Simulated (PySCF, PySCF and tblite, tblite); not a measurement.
**C5H7BO2: telling isomers apart by computed NMR**

Can the signals of one isomer of C5H7BO2 be assigned among several candidates?

Computed with tblite 0.8.0 (tight binding) and PySCF 2.14.0 (DFT, with response routines of our own); each step states its level. Atoms count from 0 throughout.

## 1. The starting structure

15 atoms, charge 0, multiplicity 1; geometry from: UFF geometry. This is the first candidate.

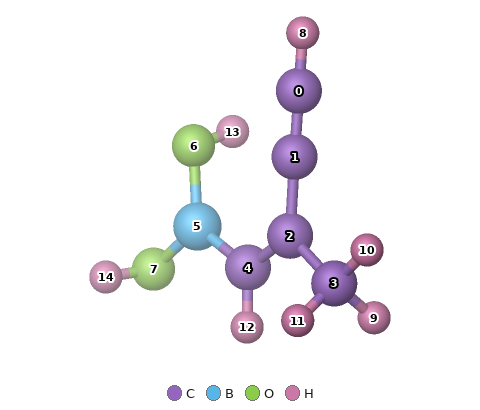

The starting geometry (carbon purple, boron blue, oxygen green, hydrogen pink), atoms numbered.

## 2. GFN2-xTB relaxation, isomer A, conformer 1

What the job is given:

```
{"job": {"xc": "GFN2-xTB", "basis": "xTB", "kind": "relax"}, "charge": 0, "multiplicity": 1}
C     -0.571100     2.229000     1.259900
C     -0.679700     1.170700     0.694600
C     -0.790900    -0.114700     0.042200
C     -2.171900    -0.696100    -0.116700
C      0.258300    -0.780800    -0.443500
B      1.761400    -0.312200    -0.390000
O      2.156000     0.942400     0.257300
O      2.803900    -1.148500    -0.984400
H     -0.490400     3.163700     1.750100
H     -2.216600    -1.690200     0.407000
H     -2.947500    -0.045400     0.339000
H     -2.412900    -0.843700    -1.182700
H      0.087000    -1.729100    -0.932200
H      2.343500     0.687200     1.198700
H      2.866400    -0.824300    -1.921200
```

Started as:

```console
> OMP_NUM_THREADS=1 python ens_run.py task.json out
```

The driver reads the study from task.json and runs its stages one after another.

The program printed:

```text
step      E/eV     max force
  0    -641.60246    2.652
  1    -641.85765    1.586
  2    -641.93156    2.862
  3    -641.94688    2.448
  4    -641.99828    0.669
  5    -642.01071    0.320
  6    -642.02548    0.446
  7    -642.03455    0.319
  8    -642.04744    0.310
  9    -642.05941    0.306
 10    -642.06970    0.337
 11    -642.08041    0.401
 12    -642.09721    0.635
 13    -642.12303    1.155
 14    -642.16137    0.643
 15    -642.22617    1.303
 16    -642.28069    0.899
 17    -642.32241    0.751
 18    -642.35316    0.683
 19    -642.38421    0.754
 20    -642.40770    0.465
 21    -642.41813    0.665
 22    -642.42951    0.247
 23    -642.44042    0.304
 24    -642.45354    0.320
 25    -642.46508    0.303
 26    -642.47206    0.273
 27    -642.48019    0.254
 28    -642.48981    0.315
 29    -642.50305    0.384
 30    -642.52056    0.480
 31    -642.54653    0.687
 32    -642.58439    0.961
 33    -642.63816    0.827
 34    -642.56523    2.984
 35    -642.74844    1.153
 36    -642.79905    0.509
 37    -642.84584    0.970
 38    -642.88267    0.519
 39    -642.92381    0.340
 40    -642.94262    0.267
 41    -642.95258    0.354
 42    -642.95895    0.263
 43    -642.96514    0.328
 44    -642.96975    0.245
 45    -642.97250    0.118
 46    -642.97376    0.080
 47    -642.97461    0.098
 48    -642.97611    0.121
 49    -642.97785    0.130
 50    -642.98009    0.127
 51    -642.98243    0.137
 52    -642.98496    0.191
 53    -642.98786    0.243
 54    -642.99077    0.211
 55    -642.99287    0.152
 56    -642.99429    0.121
 57    -642.99553    0.098
 58    -642.99695    0.145
 59    -642.99846    0.143
 60    -642.99989    0.115
 61    -643.00121    0.108
 62    -643.00242    0.073
 63    -643.00352    0.096
 64    -643.00447    0.073
 65    -643.00518    0.062
 66    -643.00574    0.058
 67    -643.00619    0.050
 68    -643.00653    0.081
 69    -643.00677    0.043
 70    -643.00695    0.063
 71    -643.00704    0.105
 72    -643.00724    0.052
 73    -643.00747    0.072
 74    -643.00770    0.073
 75    -643.00790    0.048
 76    -643.00818    0.058
 77    -643.00854    0.078
 78    -643.00888    0.081
 79    -643.00909    0.044
 80    -643.00923    0.033
 81    -643.00923    0.033
 82    -643.00930    0.043
 83    -643.00952    0.074
 84    -643.00962    0.055
 85    -643.00968    0.029
 86    -643.00981    0.042
 87    -643.00991    0.050
 88    -643.01001    0.036
 89    -643.01009    0.027
 90    -643.01020    0.036
 91    -643.01035    0.057
 92    -643.01051    0.053
 93    -643.01067    0.030
 94    -643.01083    0.032
 95    -643.01100    0.058
 96    -643.01120    0.066
 97    -643.01139    0.045
 98    -643.01154    0.030
 99    -643.01168    0.036
100    -643.01187    0.052
101    -643.01210    0.051
102    -643.01237    0.052
103    -643.01265    0.058
104    -643.01295    0.058
105    -643.01330    0.071
106    -643.01369    0.058
107    -643.01401    0.043
108    -643.01426    0.051
109    -643.01447    0.045
110    -643.01466    0.044
111    -643.01481    0.031
112    -643.01492    0.026
113    -643.01501    0.027
114    -643.01513    0.027
115    -643.01527    0.028
116    -643.01539    0.024
117    -643.01547    0.026
118    -643.01554    0.027
119    -643.01563    0.031
120    -643.01575    0.032
121    -643.01588    0.027
122    -643.01598    0.023
123    -643.01603    0.021
124    -643.01609    0.022
125    -643.01616    0.024
126    -643.01631    0.042
127    -643.01642    0.040
128    -643.01653    0.034
129    -643.01664    0.029
130    -643.01677    0.040
131    -643.01688    0.040
132    -643.01695    0.021
133    -643.01699    0.014
134    -643.01702    0.021
135    -643.01706    0.024
136    -643.01708    0.017
137    -643.01710    0.014
138    -643.01711    0.012
139    -643.01712    0.016
140    -643.01713    0.013
141    -643.01714    0.007
142    -643.01715    0.010
143    -643.01716    0.013
144    -643.01717    0.012
145    -643.01717    0.015
146    -643.01718    0.016
147    -643.01718    0.006
148    -643.01719    0.008
149    -643.01720    0.009
150    -643.01721    0.009
151    -643.01721    0.005
152    -643.01722    0.006
153    -643.01722    0.009
154    -643.01723    0.009
155    -643.01724    0.008
156    -643.01724    0.007
157    -643.01725    0.009
158    -643.01727    0.012
159    -643.01728    0.014
160    -643.01730    0.014
161    -643.01731    0.015
162    -643.01734    0.019
163    -643.01739    0.023
164    -643.01744    0.022
165    -643.01749    0.018
166    -643.01753    0.016
167    -643.01757    0.023
168    -643.01767    0.036
169    -643.01787    0.053
170    -643.01817    0.070
171    -643.01771    0.185
172    -643.01898    0.043
173    -643.01934    0.049
174    -643.01929    0.183
175    -643.02025    0.088
176    -643.02076    0.091
177    -643.00483    0.707
178    -643.02227    0.056
179    -643.02325    0.046
180    -643.01305    0.635
181    -643.02498    0.058
182    -643.02627    0.066
183    -643.01205    0.701
184    -643.02773    0.070
185    -643.02879    0.081
186    -643.01355    0.716
187    -643.03021    0.081
188    -643.03112    0.091
189    -643.03054    0.362
190    -643.03303    0.107
191    -643.03365    0.117
192    -643.03502    0.180
193    -643.03582    0.118
194    -643.03698    0.044
195    -643.03740    0.042
196    -643.03844    0.061
197    -643.03916    0.067
198    -643.03988    0.091
199    -643.04060    0.092
200    -643.04123    0.121
201    -643.04209    0.119
202    -643.04317    0.100
203    -643.04414    0.090
204    -643.04522    0.098
205    -643.04610    0.069
206    -643.04627    0.132
207    -643.04512    0.251
208    -643.04723    0.118
209    -643.04747    0.168
210    -643.04810    0.080
211    -643.04833    0.056
212    -643.04854    0.058
213    -643.04866    0.033
214    -643.04878    0.037
215    -643.04895    0.044
216    -643.04905    0.025
217    -643.04910    0.018
218    -643.04914    0.027
219    -643.04917    0.027
220    -643.04919    0.019
221    -643.04921    0.009
222    -643.04923    0.015
223    -643.04926    0.026
224    -643.04929    0.028
225    -643.04931    0.020
226    -643.04934    0.015
227    -643.04937    0.016
228    -643.04940    0.020
229    -643.04943    0.018
230    -643.04945    0.012
231    -643.04947    0.011
232    -643.04949    0.014
233    -643.04950    0.010
234    -643.04951    0.009
235    -643.04952    0.007
236    -643.04953    0.010
237    -643.04954    0.008
238    -643.04955    0.005
239    -643.04955    0.005
240    -643.04955    0.005
241    -643.04956    0.005
242    -643.04956    0.003
```

Gain 1.447 eV; displacement 0.60 Å root mean square.

## 3. Shieldings, isomer A, conformer 1: B3LYP/pcSseg-1 in benzene

What the job is given:

```
{"job": {"xc": "B3LYP", "basis": "pcSseg-1", "solvent": "benzene", "kind": "nmr", "pop": true}, "charge": 0, "multiplicity": 1}
C     -0.478560     1.950216     1.547386
C     -0.579659     0.979321     0.844700
C     -0.767596    -0.165953     0.030142
C     -2.191100    -0.641093    -0.032836
C      0.246346    -0.758950    -0.617785
B      1.758995    -0.336768    -0.610859
O      2.273446     0.723160     0.071470
O      2.609892    -1.092859    -1.344399
H     -0.378348     2.797450     2.158820
H     -2.548050    -0.886965     0.967112
H     -2.831919     0.147167    -0.427497
H     -2.274277    -1.519464    -0.667181
H      0.000054    -1.628356    -1.214390
H      1.638306     1.232318     0.577783
H      3.518056    -0.791236    -1.304378
```

The program printed:

```text
coarse grid: 13032 points
cycle   1  E = -369.7973621865  dE =  1.164e+00  |g| = 1.003e+00  |ddm| = 3.771e+00
cycle   2  E = -369.6067070551  dE =  1.907e-01  |g| = 1.442e+00  |ddm| = 1.664e+00
cycle   3  E = -369.9792585503  dE = -3.726e-01  |g| = 1.321e-01  |ddm| = 1.032e+00
cycle   4  E = -369.9830478942  dE = -3.789e-03  |g| = 4.368e-02  |ddm| = 1.514e-01
cycle   5  E = -369.9833198941  dE = -2.720e-04  |g| = 3.164e-02  |ddm| = 5.889e-02
cycle   6  E = -369.9835586194  dE = -2.387e-04  |g| = 4.646e-03  |ddm| = 2.471e-02
cycle   7  E = -369.9835626242  dE = -4.005e-06  |g| = 2.224e-03  |ddm| = 4.473e-03
final grid: 127272 points
cycle   8  E = -370.0652736203  dE = -4.644e-05  |g| = 6.553e-03  |ddm| = 3.423e-02
cycle   9  E = -370.0652628045  dE =  1.082e-05  |g| = 9.248e-03  |ddm| = 1.334e-02
cycle  10  E = -370.0652837192  dE = -2.091e-05  |g| = 1.697e-03  |ddm| = 8.243e-03
cycle  11  E = -370.0652844562  dE = -7.370e-07  |g| = 3.042e-04  |ddm| = 1.490e-03
cycle  12  E = -370.0652844690  dE = -1.284e-08  |g| = 2.180e-04  |ddm| = 4.190e-04
cycle  13  E = -370.0652844800  dE = -1.102e-08  |g| = 5.104e-05  |ddm| = 1.772e-04
cycle  14  E = -370.0652844807  dE = -6.422e-10  |g| = 9.108e-06  |ddm| = 5.658e-05
converged SCF energy = -370.0652844807

GIAO shielding tensors (ppm)
atom      isotropic    diamagn.    paramagn.     s11        s22        s33       span
  0 C       90.082     258.774    -168.692     33.944     45.531    190.772    156.828
  1 C       92.723     258.612    -165.890    -13.721     -4.963    296.852    310.574
  2 C       37.228     259.929    -222.701    -83.453     45.164    149.973    233.425
  3 C      150.844     245.134     -94.289    131.072    138.549    182.912     51.839
  4 C       38.716     257.081    -218.365    -81.411     47.295    150.263    231.674
  5 B       73.053     194.182    -121.128     59.071     69.740     90.349     31.279
  6 O      215.220     392.072    -176.852    112.758    255.858    277.043    164.285
  7 O      216.089     385.126    -169.037    121.982    258.108    268.176    146.194
  8 H       28.555      34.493      -5.937     24.524     25.411     35.730     11.206
  9 H       29.518      27.619       1.899     26.051     28.171     34.332      8.281
 10 H       29.516      27.609       1.907     26.054     28.159     34.335      8.281
 11 H       29.787      29.555       0.233     25.933     28.803     34.626      8.694
 12 H       25.554      33.051      -7.497     21.968     24.394     30.300      8.331
 13 H       25.355      34.067      -8.712     16.023     22.536     37.504     21.481
 14 H       27.520      29.335      -1.815     21.671     23.996     36.893     15.222
```

Wall time 21 s (1 thread of Arm Neoverse V2, shared host); peak memory 0.87 GiB.

Key values: HOMO -7.03 eV, LUMO -1.54 eV; dipole 1.93 D.

## 4. Couplings, isomer A, conformer 1: B3LYP/6-31G*+pcJ-1

The job, as its differences from that of step 3:

```diff
@@ -1,2 +1,2 @@
-{"job": {"xc": "B3LYP", "basis": "pcSseg-1", "solvent": "benzene", "kind": "nmr", "pop": true}, "charge": 0, "multiplicity": 1}
+{"job": {"xc": "B3LYP", "basis": {"default": "6-31G*", "H": "pcJ-1", "B": "pcJ-1"}, "nuclei": ["H", "F", "P", "Si", "B"], "kind": "j"}, "charge": 0, "multiplicity": 1}
 C     -0.478560     1.950216     1.547386
```

The program printed:

```text
coarse grid: 13032 points
cycle   1  E = -369.9534082284  dE =  1.187e+00  |g| = 9.805e-01  |ddm| = 4.013e+00
cycle   2  E = -369.7632704727  dE =  1.901e-01  |g| = 1.401e+00  |ddm| = 1.770e+00
cycle   3  E = -370.1404284372  dE = -3.772e-01  |g| = 1.400e-01  |ddm| = 1.103e+00
cycle   4  E = -370.1450549429  dE = -4.627e-03  |g| = 4.911e-02  |ddm| = 1.761e-01
cycle   5  E = -370.1454759067  dE = -4.210e-04  |g| = 3.136e-02  |ddm| = 7.028e-02
cycle   6  E = -370.1457154578  dE = -2.396e-04  |g| = 5.342e-03  |ddm| = 2.962e-02
cycle   7  E = -370.1457200322  dE = -4.574e-06  |g| = 3.137e-03  |ddm| = 6.401e-03
final grid: 127272 points
cycle   8  E = -370.0924440991  dE = -4.609e-05  |g| = 8.680e-03  |ddm| = 4.018e-02
cycle   9  E = -370.0923981370  dE =  4.596e-05  |g| = 1.592e-02  |ddm| = 1.967e-02
cycle  10  E = -370.0924603696  dE = -6.223e-05  |g| = 2.996e-03  |ddm| = 1.442e-02
cycle  11  E = -370.0924627551  dE = -2.385e-06  |g| = 5.314e-04  |ddm| = 2.982e-03
cycle  12  E = -370.0924628070  dE = -5.190e-08  |g| = 2.729e-04  |ddm| = 6.919e-04
cycle  13  E = -370.0924628251  dE = -1.808e-08  |g| = 6.259e-05  |ddm| = 2.833e-04
cycle  14  E = -370.0924628261  dE = -1.073e-09  |g| = 1.063e-05  |ddm| = 7.943e-05
cycle  15  E = -370.0924628262  dE = -2.126e-11  |g| = 5.135e-06  |ddm| = 1.455e-05
converged SCF energy = -370.0924628262

Indirect spin-spin couplings (Hz)
  i      j    bonds     total        FC       PSO       DSO        SD
  5 B    8 H    5      0.386     0.534     0.098    -0.228    -0.018
  5 B    9 H    4     -1.186    -1.120     0.150    -0.220     0.004
  5 B   10 H    4     -1.198    -1.133     0.150    -0.220     0.005
  5 B   12 H    2     -0.663    -0.523    -0.156     0.006     0.010
  5 B   13 H    2     -1.113     0.364    -0.646    -0.773    -0.059
  5 B   14 H    2     -4.734    -3.231    -0.530    -0.887    -0.086
  8 H    9 H    5      0.530     0.871     0.445    -0.786         -
  8 H   10 H    5      0.534     0.874     0.447    -0.788         -
  8 H   11 H    5     -0.837    -0.361     0.862    -1.337         -
  8 H   12 H    5      0.393     0.974     0.797    -1.378         -
  8 H   13 H    7      0.376     0.220    -0.863     1.020         -
  8 H   14 H    7     -0.164     0.081     0.509    -0.754         -
  9 H   10 H    2    -20.041   -19.673     2.183    -2.551         -
  9 H   11 H    2    -13.572   -13.048     2.165    -2.690         -
  9 H   12 H    4     -2.956    -2.599     0.699    -1.056         -
  9 H   13 H    6     -0.259    -0.125     0.230    -0.364         -
  9 H   14 H    6     -0.494    -0.176     0.758    -1.076         -
 10 H   11 H    2    -13.580   -13.055     2.166    -2.691         -
 10 H   12 H    4     -2.963    -2.606     0.696    -1.053         -
 10 H   13 H    6     -0.259    -0.125     0.230    -0.363         -
 10 H   14 H    6     -0.496    -0.179     0.758    -1.076         -
 11 H   13 H    6     -0.190     0.058     0.523    -0.770         -
 11 H   14 H    6     -0.272     0.024     0.752    -1.048         -
 12 H   13 H    4     -0.212     0.310     1.174    -1.696         -
 12 H   14 H    4     -0.746    -0.051     1.742    -2.437         -
 13 H   14 H    4     -1.198    -0.194     1.998    -3.003         -
```

It took 31 s on 1 thread of Arm Neoverse V2, shared host; peak memory 1 GiB.

In short: HOMO -6.78 eV, LUMO -1.25 eV; dipole 1.81 D.

## 5. Boltzmann average, isomer A: properties at B3LYP/pcSseg-1 in benzene

What the job is given:

```
{"job": {"study": "conf", "smiles": "C#C/C(C)=C\\B(O)O", "search": {"seed": 3986, "n_embed": 150, "ff_keep": 22, "window": 2.5, "nmax": 4, "temps": [250, 298.15, 350], "t_ref": 298.15, "order": 0.001}, "level": {"nmr": {"xc": "B3LYP", "basis": "pcSseg-1", "solvent": "benzene"}, "j": {"xc": "B3LYP", "basis": {"default": "6-31G*", "H": "pcJ-1", "B": "pcJ-1"}, "nuclei": ["H", "F", "P", "Si", "B"]}}, "kind": "conf"}, "charge": 0, "multiplicity": 1}
C     -0.478560     1.950216     1.547386
C     -0.579659     0.979321     0.844700
C     -0.767596    -0.165953     0.030142
C     -2.191100    -0.641093    -0.032836
C      0.246346    -0.758950    -0.617785
B      1.758995    -0.336768    -0.610859
O      2.273446     0.723160     0.071470
O      2.609892    -1.092859    -1.344399
H     -0.378348     2.797450     2.158820
H     -2.548050    -0.886965     0.967112
H     -2.831919     0.147167    -0.427497
H     -2.274277    -1.519464    -0.667181
H      0.000054    -1.628356    -1.214390
H      1.638306     1.232318     0.577783
H      3.518056    -0.791236    -1.304378
```

The program printed:

```text
conformer  sym    E(xTB)   E(DFT)   G(298.15 K)  weight  dipole/D
    1     Cs      0.000    0.000    0.000   1.0000    1.930

mean shielding (ppm) by class
class atoms           250 K   298.15 K      350 K
  0 C  0             90.082     90.082     90.082
  1 C  1             92.723     92.723     92.723
  2 C  2             37.228     37.228     37.228
  3 C  3            150.844    150.844    150.844
  4 C  4             38.716     38.716     38.716
  5 B  5             73.053     73.053     73.053
  6 O  6,7          215.654    215.654    215.654
  7 H  8             28.555     28.555     28.555
  8 H  9,10,11       29.607     29.607     29.607
  9 H  12            25.554     25.554     25.554
 10 H  13,14         26.437     26.437     26.437
```

The search (ETKDG, UFF, GFN2-xTB) embedded 150 structures, kept 2 distinct ones after the force field and 2 after xTB; 1 was carried on (window 2.5 kcal/mol at the search's own energies). Energies: B3LYP/pcSseg-1 in benzene with D3(BJ).

Conformer by conformer (298 K):

```tsv
no.	group	mirror pair	ΔE xTB	ΔE DFT	ΔG	weight (%)	μ (D)	C2–C4–B5–O6 (°)	O7–B5–O6–H13 (°)	O6–B5–O7–H14 (°)	A, B, C (GHz)
1	Cs	no	0.00	0.00	0.00	100.0	1.93	0	180	0	3.20, 1.43, 1.00
```

Energies in kcal/mol. ΔG holds xTB vibrations and rotation, symmetry numbers and mirror pairs.

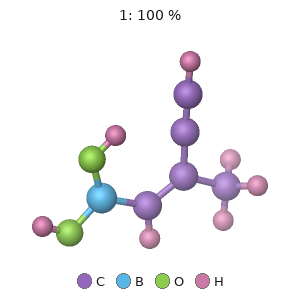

The one conformer.

Shifts against references run at the same level (1H TMS 31.82, 13C TMS 182.3 ppm of shielding), by class of atoms, at 298 K:

```tsv
atoms	environment	average
C2	fully substituted alkene carbon	145.1
C4	alkene CH	143.6
C0	terminal alkyne carbon	92.2
C1	alkyne carbon	89.6
C3	allylic methyl carbon	31.5
H12	hydrogen on an alkene CH	6.27
H13, H14	hydrogen on an oxygen bonded to B	5.38
H8	hydrogen on a terminal alkyne carbon	3.26
H9, H10, H11	hydrogen on an allylic methyl carbon	2.21
B5	boron bonded to C, 2 O	73.1 (σ)
O6, O7	oxygen bonded to B, H	215.7 (σ)
```

Couplings (Hz, B3LYP/6-31G*+pcJ-1; one pair named for each class), from conformers that hold 100 % of the weight:

```tsv
pair	bonds	average
H9–H10	2	-15.7
B5–H13	2	-2.9
B5–H12	2	-0.7
H9–H12	4	-2.0
H13–H14	4	-1.2
B5–H9	4	-0.8
```

Effective distances for nuclear Overhauser effects, ⟨r⁻⁶⟩^(−1/6) over all pairs of two classes (Å): H9···H12 2.73; H8···H13 3.36; H12···H13 3.68.

(Part 1 of 4 ends here.)
